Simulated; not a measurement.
# MgSi (P4/mmm): following an unstable mode

Which phase does MgSi (P4/mmm) fall into along its unstable mode, and how much energy does it gain?

Method: DFT PBEsol, scalar-relativistic, plane waves, norm-conserving pseudopotentials.

## (1) The structure

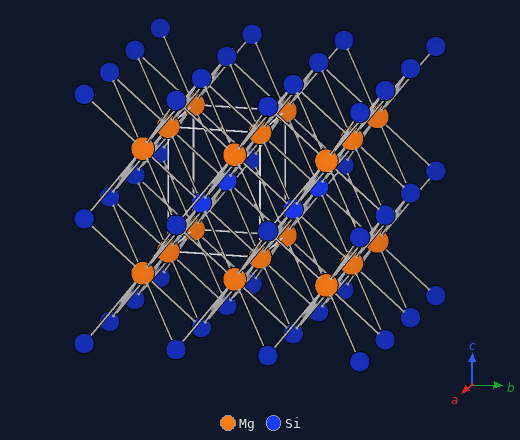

Start, viewed slightly off an axis; magnesium orange, silicon blue. 2×2×1 cells are drawn. Some periodic images of atoms are drawn too.

## (2) Response at finite wavevector

The cell comes from relaxations at this level that are not shown. Stability and thermal properties need the whole zone. Linear response on a 2×2×2 q mesh gives force constants as far as a supercell of that size would.

File input.yaml:

```yaml
crystal:
  lattice:
    - [2.9379161965, 0.0, 0.0]
    - [0.0, 2.9379161965, 0.0]
    - [0.0, 0.0, 3.9576587989]
  atoms:
    - { symbol: Mg, position: [0.0, 0.0, 0.0] }
    - { symbol: Si, position: [0.5, 0.5, 0.5] }
kpoints:
  mp_grid: { grid: [16, 16, 12] }
hamiltonian:
  xc: pbesol
  pseudopotentials: { kind: nc }
scf:
  occupations: { method: methfessel_paxton, width: 0.15 }
output:
  eigenvalues: true
phonons:
  method: dfpt
  qmesh: [2, 2, 2]
  temperatures: { t_max: 1000, t_step: 50 }
  qpath:
    path:
      - [[0.0, 0.0, 0.0], [0.0, 0.5, 0.0], [0.5, 0.5, 0.0], [0.0, 0.0, 0.0], [0.0, 0.0, 0.5], [0.0, 0.5, 0.5], [0.5, 0.5, 0.5], [0.0, 0.0, 0.5]]
      - [[0.0, 0.5, 0.0], [0.0, 0.5, 0.5]]
      - [[0.5, 0.5, 0.0], [0.5, 0.5, 0.5]]
    npoints: 10
```

Command:

```console
$ dft run input.yaml --threads 4 --pin off --max-ram 7168MiB --backend cpu --events-out ev --progress --plain --runs-dir out
```

Numbers of over 12 decimals in the logs are rounded to 6 here.

The program printed:

```text
Engine: dft, aarch64-unknown-linux-gnu
Pseudopotentials: kind: nc
Pseudopotential: Mg, nc, valence charge 10, recommended cutoff 1142.878222 eV (normal), Mg.nc.paw (PseudoDojo's, or run here from an input of PseudoDojo's: the run reads no file of this project's for it)
Pseudopotential: Si, nc, valence charge 4, recommended cutoff 489.804952 eV (normal), Si.nc.paw (PseudoDojo's, or run here from an input of PseudoDojo's: the run reads no file of this project's for it)
Functional definition: PBEsol
  exchange = pbesol_x
  correlation = pbesol_c
Crystal: 2 atoms, lattice volume = 34.160 Å³
Basis set: ecut = 1142.878222 eV, 3009 PW (Γ), exchange–correlation on 72×72×90 points (8 copies of the dense FFT grid, shifted against one another)
Bands: 11, of which v1, the nominal top of the filled ones, is band 7 counted from 1 (6 counted from 0)
Symmetry: 16 space group operations
k-points: 315 of 3072
Non-local potential: Mg, projectors of the file, l = 0: 2, l = 1: 2
Non-local potential: Si, projectors of the file, l = 0: 2, l = 1: 2, l = 2: 2
Initial density: superposition of atomic densities (chi_scale 0.1, normalization cell, long waves kept (reshape's long-wave potential 0.00 eV rms))
Initial wavefunctions: pseudopotential atomic-orbital guess
Functional: x = pbesol(κ = 0.804, μ = 0.123457), c = pbesol(β = 0.046)
SCF iter   1: F=—  HF=-1728.836238 eV  |F-HF|=—  |Δ(HF+E_count)|=         —  Δρ=2.24e-2  dr2=1.23e-1  ethr=3.10e-3  ⟨swp⟩=5.4  Hψ=22835  notcnv=0
preconditioner: auto → none  [metal: Δε(μ)=0.004 eV  Ē_g=9.114 eV  σ=0.150 eV  W_gap=0.02  n_scr=6 (ndim 8)  ℏωp=15.6 eV  f_vac=0.000  D(μ)=0.74/eV (n_scr^D=2)  sad-step TF]
SCF iter   2: F=—  HF=-1728.825287 eV  |F-HF|=—  |Δ(HF+E_count)|=   1.10e-2  S|Δr|=    0.00e0  Δρ=1.38e-2  dr2=5.44e-2  ethr=8.81e-4  ⟨swp⟩=1.0  Hψ=5985  notcnv=0
SCF iter   3: F=—  HF=-1728.814690 eV  |F-HF|=—  |Δ(HF+E_count)|=   1.06e-2  S|Δr|=    0.00e0  Δρ=1.44e-3  dr2=4.25e-4  ethr=3.89e-4  ⟨swp⟩=1.0  Hψ=3432  notcnv=0
SCF iter   4: F=—  HF=-1728.814701 eV  |F-HF|=—  |Δ(HF+E_count)|=   1.09e-5  S|Δr|=    0.00e0  Δρ=3.86e-4  dr2=3.71e-5  ethr=3.03e-6  ⟨swp⟩=2.7  Hψ=5445  notcnv=0
SCF iter   5: F=—  HF=-1728.814689 eV  |F-HF|=—  |Δ(HF+E_count)|=   1.27e-5  S|Δr|=    0.00e0  Δρ=1.05e-4  dr2=1.08e-6  ethr=2.65e-7  ⟨swp⟩=2.0  Hψ=4150  notcnv=0
SCF iter   6: F=—  HF=-1728.814688 eV  |F-HF|=—  |Δ(HF+E_count)|=   5.59e-7  S|Δr|=    0.00e0  Δρ=1.90e-5  dr2=2.98e-8  ethr=7.71e-9  ⟨swp⟩=2.1  Hψ=5314  notcnv=0  defer=1
SCF iter   7: F=—  HF=-1728.814688 eV  |F-HF|=—  |Δ(HF+E_count)|=   3.66e-9  S|Δr|=    0.00e0  Δρ=2.65e-6  dr2=7.58e-10  ethr=2.13e-10  ⟨swp⟩=1.1  Hψ=3518  notcnv=0  defer=1
SCF iter   8: F=-1728.814688 eV  HF=-1728.814688 eV  |F-HF|=2.27e-13  |Δ(HF+E_count)|=  1.16e-11  S|Δr|=    0.00e0  Δρ=2.09e-7  dr2=5.10e-12  ethr=1.00e-12  ⟨swp⟩=5.6  Hψ=18002  notcnv=0
SCF 1 converged in 8 iterations: F = -1728.814688 eV  dr2 = 5.10e-12
Initial density: read from a saved state, or passed on in memory by an earlier SCF of this step, an earlier step, the calling program or the single point that the run made first
iter 1 solved again at ethr=9.89e-8 eV; its pass at ethr=3.10e-3 eV (dr2=1.39e-5 eV) is discarded
SCF iter   1: F=—  HF=-1728.814691 eV  |F-HF|=—  |Δ(HF+E_count)|=         —  Δρ=4.59e-7  dr2=4.34e-11  ethr=9.89e-8  ⟨swp⟩=3.9  Hψ=34426  notcnv=0
eigensolver tolerance schedule: the retry pair's looser diagonalisation over-reported the residual by 318781.03 of it (diagonalisation noise at an unbounded share of the residual, at the tolerance the schedule requests for it); recorded, not acted on — ethr = c·dr2/N_el stays at c = 1.0e-1
preconditioner: auto → none  [metal: Δε(μ)=0.018 eV  Ē_g=9.093 eV  σ=0.150 eV  W_gap=0.10  n_scr=6 (ndim 8)  ℏωp=15.6 eV  f_vac=0.000  D(μ)=0.76/eV (n_scr^D=2)]
SCF iter   2: F=—  HF=-1728.814688 eV  |F-HF|=—  |Δ(HF+E_count)|=   2.58e-6  S|Δr|=    0.00e0  Δρ=3.13e-7  dr2=1.96e-11  ethr=1.00e-12  ⟨swp⟩=3.4  Hψ=8032  notcnv=0
SCF iter   3: F=-1728.814688 eV  HF=-1728.814688 eV  |F-HF|=3.18e-12  |Δ(HF+E_count)|=  4.32e-12  S|Δr|=    0.00e0  Δρ=1.73e-7  dr2=5.65e-12  ethr=1.00e-12  ⟨swp⟩=4.0  Hψ=12135  notcnv=0
SCF 2 converged in 3 iterations: F = -1728.814688 eV  dr2 = 5.65e-12
phonons: the bands overlap, so this run is a metal and interpolates without the dipole-dipole term. If the crystal is really an insulator or semiconductor, its LO-TO splitting is missing
NSCF: frozen V_eff on 315 k-points
NSCF: frozen V_eff on 567 k-points
DFPT response loops at q = (0, 0, 0) (fractional): preconditioner auto → Kerker (q_TF=auto, 2.351 Å⁻¹) (partly filled bands, converged f_vac=0.000); β = 1.00, the filter's whole step (`scf.mixing.beta` (0.50) is not read by the response loops under this deck's `scf.mixing.preconditioner`; to damp them name `kerker` or `kerker_dos`, under which they read `scf.mixing.beta`, and type it under 1.00, their step now; both keys bind the ground state too); Broyden in place of MSR1
NSCF: frozen V_eff on 1134 k-points
DFPT response loops at q = (0, 0, -0.5) (fractional): mixed as the last ones told, above
NSCF: frozen V_eff on 1134 k-points
DFPT response loops at q = (0, -0.5, 0) (fractional): mixed as the last ones told, above
NSCF: frozen V_eff on 1134 k-points
DFPT response loops at q = (0, -0.5, -0.5) (fractional): mixed as the last ones told, above
NSCF: frozen V_eff on 1134 k-points
DFPT response loops at q = (-0.5, -0.5, 0) (fractional): mixed as the last ones told, above
NSCF: frozen V_eff on 1134 k-points
DFPT response loops at q = (-0.5, -0.5, -0.5) (fractional): mixed as the last ones told, above
SCF converged after 8 iterations
Stability not checked: this state was not tested for a lower state beside it, because cold or Methfessel-Paxton smearing, or corrected tetrahedra, fill the levels in a way that the test cannot read (fill_not_monotonic; see scf.lower_state_search)
Free energy (F): -1728.814688 eV
Harris-Foulkes:  -1728.814688 eV  (|F-HF|=2.27e-13)
Internal energy: -1728.814719 eV  (E = F + TS)
E sigma→0 (E₀):  -1728.814696 eV
Entropy (-TS):   0.000031 eV (0.015 meV/atom)
Fermi energy:    8.385785 eV
--- Per-component energies (eV) ---
  E_band       = -317.855339
  E_kinetic    = 964.385308
  E_local      = -1709.441785  (includes V_loc(G=0)·N_el)
  E_nonlocal   = -476.605709
  E_hartree    = 612.693290
  E_xc         = -254.389569
  E_vxc        = -321.579772  (∫ρ·V_xc dr)
  E_ewald      = -865.456253
  E_smearing   = 0.000031  (= −TS)
  E_closure    = 0.000000  (closes the sum)
  Σ components = -1728.814688   (vs F -1728.814688, Δ=0.00e0)
--- Band table (eV; the first three rows and the last of 315) ---
  k-point 0: bands = [... 3 lower, -34.3200, -2.8711, 6.0184, 8.0511, 12.4128, 12.4128, 13.5854, 16.3852]
  k-point 1: bands = [... 3 lower, -34.3201, -2.8175, 5.3205, 8.8710, 12.4450, 12.4450, 13.6450, 16.4373]
  k-point 2: bands = [... 3 lower, -34.3204, -2.6604, 4.2056, 10.3539, 12.5371, 12.5371, 13.8217, 16.5899]
  k-point 314: bands = [... 3 lower, -34.3125, 4.9408, 6.0807, 6.0807, 7.6104, 9.5400, 9.5400, 9.6220]
--- Phonons (Γ-DFPT): 4 representative perturbations + reference (Σ response iterations 10) ---
  ASR residual: 8.976e-3 → 0.000e0 eV/Å²; symmetrization residual: 1.199e-5 eV/Å²
  ASR residual per site (eV/Å²): 8.98e-3 8.02e-5
  Γ frequencies (cm⁻¹): 0.00 0.00 0.00 205.21 205.21 298.30
--- Phonons (arbitrary-q DFPT): 6 irreducible q on the 2×2×2 mesh ---
  q = [0.0000, 0.0000, 0.0000] (star 1, of the zone-centre solve; hermiticity 5.61e-6, symmetrization 9.35e-16): -0.00 -0.00 0.00 205.21 205.21 298.30
  q = [0.0000, 0.0000, -0.5000] (star 1, 4 solved perturbations in 1764 linear systems a pass and spin channel, the states on 567 of 3072 k-point pairs; hermiticity 3.07e-14, symmetrization 2.25e-12, the responses' own estimated error 6.7e-5 eV/Å²): 112.63 112.63 141.16 141.16 223.53 233.79
  q = [0.0000, -0.5000, 0.0000] (star 2, 6 solved perturbations on 567 of 3072 k-point pairs; hermiticity 2.63e-14, symmetrization 1.84e-14, the responses' own estimated error 7.6e-5 eV/Å²): 121.92 123.14 185.84 203.36 203.51 314.53
  q = [0.0000, -0.5000, -0.5000] (star 2, 6 solved perturbations on 567 of 3072 k-point pairs; hermiticity 1.76e-6, symmetrization 2.07e-14, the responses' own estimated error 7.5e-5 eV/Å²): -133.35 127.34 148.63 208.51 265.74 333.59
  q = [-0.5000, -0.5000, 0.0000] (star 1, 4 solved perturbations in 1764 linear systems a pass and spin channel, the states on 567 of 3072 k-point pairs; hermiticity 1.18e-7, symmetrization 9.68e-13, the responses' own estimated error 7.0e-5 eV/Å²): -72.45 -72.45 195.94 222.39 305.48 305.48
  q = [-0.5000, -0.5000, -0.5000] (star 1, 4 solved perturbations in 1764 linear systems a pass and spin channel, the states on 567 of 3072 k-point pairs; hermiticity 3.16e-14, symmetrization 1.67e-12, the responses' own estimated error 7.3e-5 eV/Å²): -150.93 -150.93 192.84 263.26 292.87 292.87
  sum rule: each row above includes the acoustic sum rule's correction from the zone centre's row sums; it moved no ω² by more than (10.02 cm⁻¹)²
  mesh force constants: q→R imaginary residual 2.21e-17; ASR residual 8.976e-3 → 0.000e0 eV/Å²; symmetrization residual 1.776e-15 eV/Å²
  interpolated dispersion: 93 rows × 6 modes
  density of states and harmonic sums: on the 22×22×16 q-mesh, interpolated from the force constants of a 2×2×2 supercell (no non-analytic term)
  largest difference from the sums on the solved wave vectors: F 1.02e-1 eV, S 1.36e-4 and C_V 3.54e-5 eV/K
  zero-point energy: 0.064261 eV/cell   skipped modes (ω ≤ 0): 514, of them read as no rigid motion or as one in doubt: 511 (7.224e-1 modes/cell left out, lowest -150.93 cm⁻¹)   left out of the sums: 1.20e-1 of the cell's modes: C_V's classical limit lies that fraction below 3 k_B per atom; for a crystal, a wire or a layer, F and S can be off by more, and a phonons.interpolated_qmesh denser along its periods is the remedy for the sampling
```

It took 3.7 min on 4 threads of Arm Neoverse V2, shared host; peak memory 2 GiB.

This step gave:

```
volume per atom                                         : 17.08 Å³
gap on the k-mesh                                       : 0 eV
sum-rule residual before enforcement                    : 0.008976 eV/Å²
lowest frequency on the path                            : -150.9 cm⁻¹
point group                                             : 4/mmm
highest frequency on the path or at a solved wavevector : 333.6 cm⁻¹
highest optical mode at the zone centre (no LO-TO term) : 298.3 cm⁻¹
lowest optical zone-centre mode                         : 205.2 cm⁻¹
lowest mode on the q mesh (acoustic modes at Γ apart)   : -150.9 cm⁻¹
```

Frequencies (cm⁻¹) solved at each irreducible wavevector; negative means imaginary. Frequencies by wavevector, by row:

```csv
q in reciprocal lattice units,star,mode 1,mode 2,mode 3,mode 4,mode 5,mode 6
0 0 0,1,0,0,0,205.2,205.2,298.3
0 0 -0.5,1,112.6,112.6,141.2,141.2,223.5,233.8
0 -0.5 0,2,121.9,123.1,185.8,203.4,203.5,314.5
0 -0.5 -0.5,2,-133.3,127.3,148.6,208.5,265.7,333.6
-0.5 -0.5 0,1,-72.5,-72.5,195.9,222.4,305.5,305.5
-0.5 -0.5 -0.5,1,-150.9,-150.9,192.8,263.3,292.9,292.9
```

Interpolated from a 2×2×2 q mesh, rough between the solved points. Phonon branches along the path, in cm⁻¹:

```csv
point,branch 1,branch 2,branch 3,branch 4,branch 5,branch 6
Γ,0,0,0,205,205,298
X,122,123,186,203,204,314
M,-72,-72,196,222,306,306
Γ,0,0,0,205,205,298
Z,113,113,141,141,224,234
R,-133,127,149,208,266,334
A,-151,-151,193,263,293,293
Z,113,113,141,141,224,234
jump to X,122,123,186,203,204,314
R,-133,127,149,208,266,334
jump to M,-72,-72,196,222,306,306
A,-151,-151,193,263,293,293
```

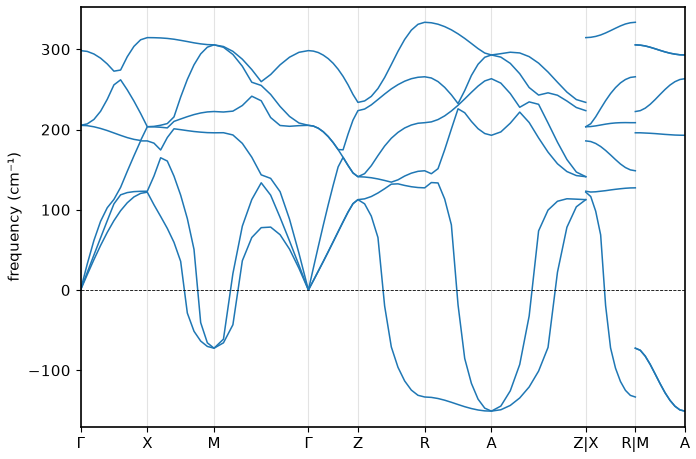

Phonon branches along the path.

Symmetry leaves 6 wavevectors to solve. The lowest mode among them, the acoustic zeros apart, lies at q = (-0.5, -0.5, -0.5) and is imaginary, 150.9i cm⁻¹, so the energy falls along it.

## (3) The mode frozen in, largest atomic shift 0 Å

The mode followed lies at q = (0, -0.5, -0.5) with frequency 133.3i cm⁻¹, one of the unstable modes though not the softest. At small amplitude the distorted cell has space group no. 65 by a symmetry search on the positions. The undistorted cell that holds it gives the zero of energy on the same k mesh.

System of this step: MgSi. The structure is tetragonal, space group P4/mmm (No. 123). The conventional cell has a = 2.938 Å, b = 2.938 Å, c = 3.958 Å, α = 90.00°, β = 90.00°, γ = 90.00°. Nearest to Mg lie 8 Si at 2.87 Å and 4 Mg at 2.94 Å. Si has 8 Mg at 2.87 Å and 4 Si at 2.94 Å nearest. Farther neighbours are not listed.

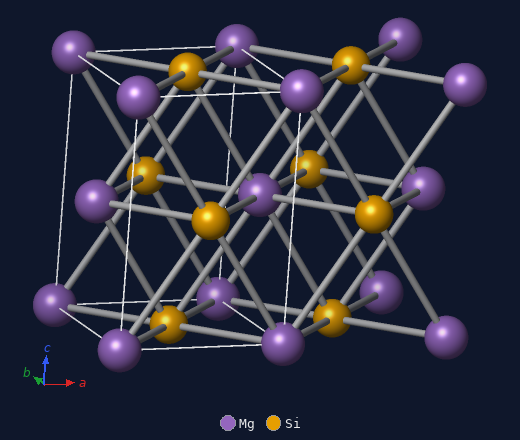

The cell of this step (magnesium purple, silicon orange). 2×1×1 cells are drawn. Some periodic images of atoms are drawn too.

input.yaml, the sections that differ from step 2:

```yaml
crystal:
  lattice:
    - [-2.9379161965, 0.0, 0.0]
    - [0.0, -2.9379161965, -3.9576587989]
    - [0.0, -2.9379161965, 3.9576587989]
  atoms:
    - { symbol: Mg, position: [0.0, 0.5, 0.5] }
    - { symbol: Mg, position: [0.0, 1.0, 1.0] }
    - { symbol: Si, position: [0.5, 0.0, 0.5] }
    - { symbol: Si, position: [0.5, 0.5, 0.0] }
kpoints:
  mp_grid: { grid: [14, 8, 8] }
output:
  forces: true
  stress: true
  eigenvalues: true
# hamiltonian, scf: as in step 2
# phonons: removed
```

The program printed:

```text
[...]
Crystal: 4 atoms, lattice volume = 68.320 Å³
Basis set: ecut = 1142.878222 eV, 6001 PW (Γ), exchange–correlation on 72×120×120 points (8 copies of the dense FFT grid, shifted against one another)
Bands: 18, of which v1, the nominal top of the filled ones, is band 14 counted from 1 (13 counted from 0)
Symmetry: 16 space group operations
[...]
k-points: 168 of 896
[...]
P = ⅓ Tr σ = 0.0081 GPa (0.081 kbar)
--- Band table (eV; the first three rows and the last of 168) ---
  k-point 0: bands = [... 10 lower, 3.5486, 4.5529, 6.0189, 6.8674, 8.0508, 12.4142, 12.4146, 13.5865]
  k-point 1: bands = [... 10 lower, 3.9462, 4.3430, 5.6356, 7.4586, 8.6229, 11.3269, 12.4836, 14.3532]
  k-point 2: bands = [... 10 lower, 4.0707, 4.7829, 5.0061, 8.8132, 9.6809, 9.9445, 12.6885, 14.5584]
  k-point 167: bands = [... 10 lower, 3.7818, 4.5516, 5.1808, 5.1828, 6.8695, 8.6097, 11.3331, 14.2484]
[key lines of the parts left out:]
SCF converged after 7 iterations
Free energy (F): -3457.628979 eV
Fermi energy:    8.408019 eV
```

Run time: 6.8 s. Hardware: 4 threads; peak memory 0.87 GiB; 27 s of CPU time.

This step gave:

```yaml
pressure: 0.008062 GPa
energy_from_the_undistorted_cell: 0 meV/atom
```

The run ends at a pressure of 0.01 GPa.

## (4) The mode frozen in, largest atomic shift 0.22 Å

The atoms are moved along the unstable eigenvector, the largest shift by 0.22 Å, with the cell fixed.

input.yaml, the sections that differ from step 3:

```yaml
crystal:
  lattice:
    - [-2.9379161965, 0.0, 0.0]
    - [0.0, -2.9379161965, -3.9576587989]
    - [0.0, -2.9379161965, 3.9576587989]
  atoms:
    - { symbol: Mg, position: [0.0, 0.5200861389, 0.4799138611] }
    - { symbol: Mg, position: [0.0, 0.9799138611, 1.0200861389] }
    - { symbol: Si, position: [0.5, 0.0374415037, 0.5374415037] }
    - { symbol: Si, position: [0.5, 0.4625584963, -0.0374415037] }
# kpoints, hamiltonian, scf, output: as in step 3
```

The program printed:

```text
[...]
Crystal: 4 atoms, lattice volume = 68.320 Å³
Basis set: ecut = 1142.878222 eV, 6001 PW (Γ), exchange–correlation on 72×120×120 points (8 copies of the dense FFT grid, shifted against one another)
Bands: 18, of which v1, the nominal top of the filled ones, is band 14 counted from 1 (13 counted from 0)
Symmetry: 8 space group operations
[...]
k-points: 168 of 896
[...]
--- Band table (eV; the first three rows and the last of 168) ---
  k-point 0: bands = [... 10 lower, 3.3829, 4.6795, 5.5020, 7.3540, 8.0649, 12.2542, 12.7871, 13.3641]
  k-point 1: bands = [... 10 lower, 3.7863, 4.3697, 5.5386, 7.5160, 8.7670, 11.5167, 12.3144, 14.2746]
  k-point 2: bands = [... 10 lower, 4.0091, 4.5033, 5.2684, 8.6105, 10.0065, 10.0606, 12.4852, 14.7589]
  k-point 167: bands = [... 10 lower, 3.9219, 4.5249, 5.3079, 5.3236, 6.8623, 8.6146, 11.5086, 14.0445]
[key lines of the parts left out:]
SCF converged after 7 iterations
Free energy (F): -3457.706752 eV
Fermi energy:    8.388428 eV
P = ⅓ Tr σ = 0.7573 GPa (7.573 kbar)
```

Wall time 7.8 s (4 threads); peak memory 0.87 GiB; 31 s of CPU time.

This step gave:

- pressure: 0.7573 GPa
- energy from the undistorted cell: -19.58 meV/atom

The energy, extrapolated to zero smearing, is -19.58 meV/atom against the undistorted cell.

The run ends at a pressure of 0.76 GPa, with forces up to 0.22 eV/Å.

## (5) Energy along the mode, all amplitudes (two of the runs are shown above)

An imaginary frequency means negative curvature, so the energy should fall and then rise again as anharmonic terms take over.

This step gave:

- depth at the lowest point sampled: 19.58 meV/atom
- largest atomic shift at that point: 0.22 Å

The energy from the parent by largest atomic shift:

```csv
largest atomic shift (Å),energy from the parent (meV/atom)
0.000,0
0.040,-1.04
0.080,-3.74
0.140,-10.0
0.220,-19.6
0.320,-8.74
0.450,157
```

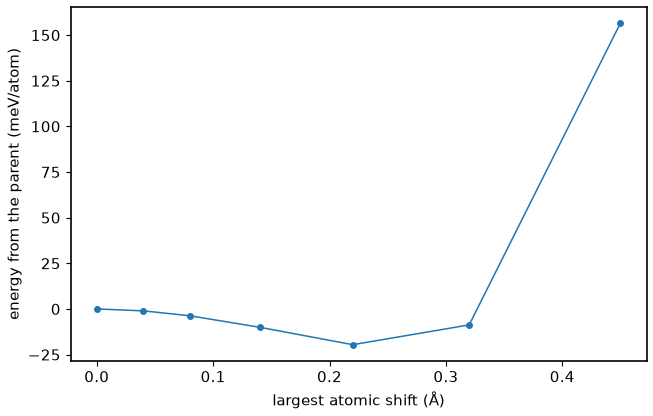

Energy from the parent against largest atomic shift.

Displacement at unit largest shift by atom:

```csv
atom,x (Å),y (Å),z (Å),size
Mg1,0.00,0.00,-0.72,0.72
Mg2,0.00,0.00,0.72,0.72
Si3,0.00,-1.00,0.00,1.00
Si4,0.00,1.00,0.00,1.00
```

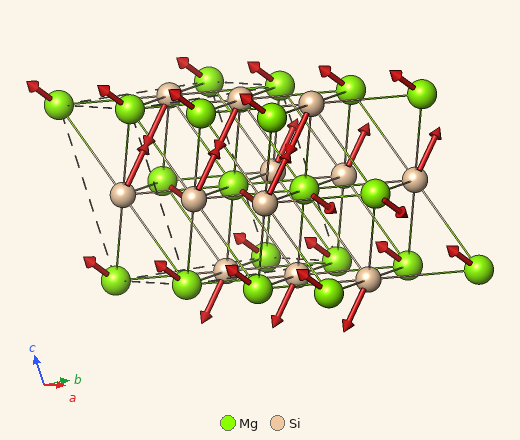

Displacement at unit largest shift as arrows, the longest 1 Å. 3×1×1 cells are drawn. Some periodic images of atoms are drawn too.

The lowest of the steps tried is at 0.22 Å, 19.6 meV/atom below the parent; the bottom of the well need not coincide with a step.

(Continued in part 2 of 2.)

[Logs are printed without paths, hosts, clocks, repeated set-up lines and the standing remarks that a program may print on its own settings, such as how far it seeks lower states.]

[Hosts, paths, dates, database ids (printed as entryN), source tags and the programs' standing remarks are cut or masked in the printed files.]
